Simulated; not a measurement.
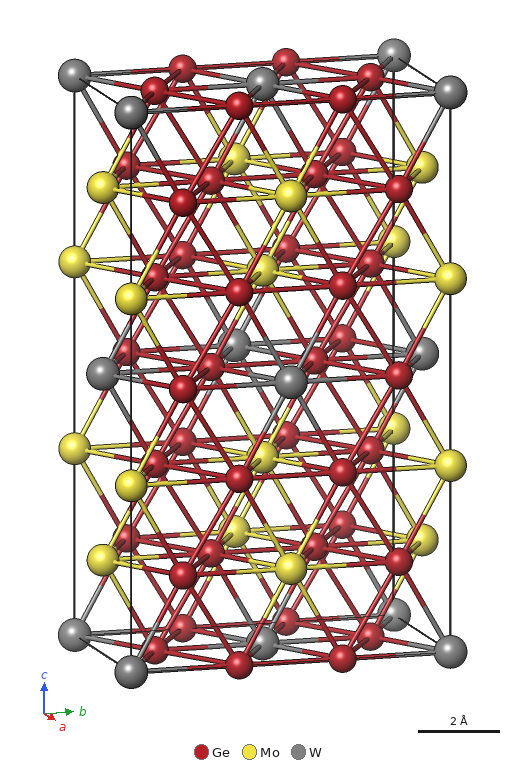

Ball-and-stick representation of a periodic structure, projected slightly off an axis. Lines trace the edges of the conventional unit cell.

Ge6Mo2W, space group Fmmm (No. 69), a = 4.721 Å, b = 8.287 Å, c = 14.166 Å, α = 90.00°, β = 90.00°, γ = 90.00°. The structure was taken from a structure type filled with these elements by a generator (whether the compound takes this form wasn't checked). Earlier steps of the study, as a rule a relaxation of our own, may have changed the cell and positions, so they can lie some per cent off the listed ones. It was run through an electronic-structure code as a DFT input.

This one geometry was computed with an electronic-structure code (DFT, plane waves, PAW) at three levels of theory: r2SCAN, LDA and PBE.

**Which level gives the highest pressure at this volume, and what does that say about its equilibrium volume?**

Highest: PBE (0.0 GPa), which points to the largest equilibrium volume. Lowest, with the smallest volume: LDA (-9.5 GPa). Levels within 0.5 GPa of each other can't be told apart.

**How does the band gap change with the level of theory?**

All levels give a metal.

**Collect the results in a table.**

| level | cutoff (eV) | k-mesh of the run's cell | gap (eV) | pressure (GPa) |
| --- | --- | --- | --- | --- |
| r2SCAN | 500 | 10×10×10 | metal | -4.1 |
| LDA | 420 | 10×10×10 | metal | -9.5 |
| PBE | 420 | 10×10×10 | metal | 0.0 |

Gaps are taken on the k-mesh, the band path or extra points of each run.

Wall-clock times with 9 atoms in the input: PBE single point, 1.9 min; LDA single point, 2 min; r2SCAN single point, 3.4 min. They ran on 4 threads of Arm Neoverse V2. Launch command: `dft run input.yaml --threads 4 --pin off --max-ram 8192MiB --backend cpu --events-out ev --progress --plain --runs-dir out`. Each time covers all that its run computed. The hosts were shared with other jobs. The program was a development build.
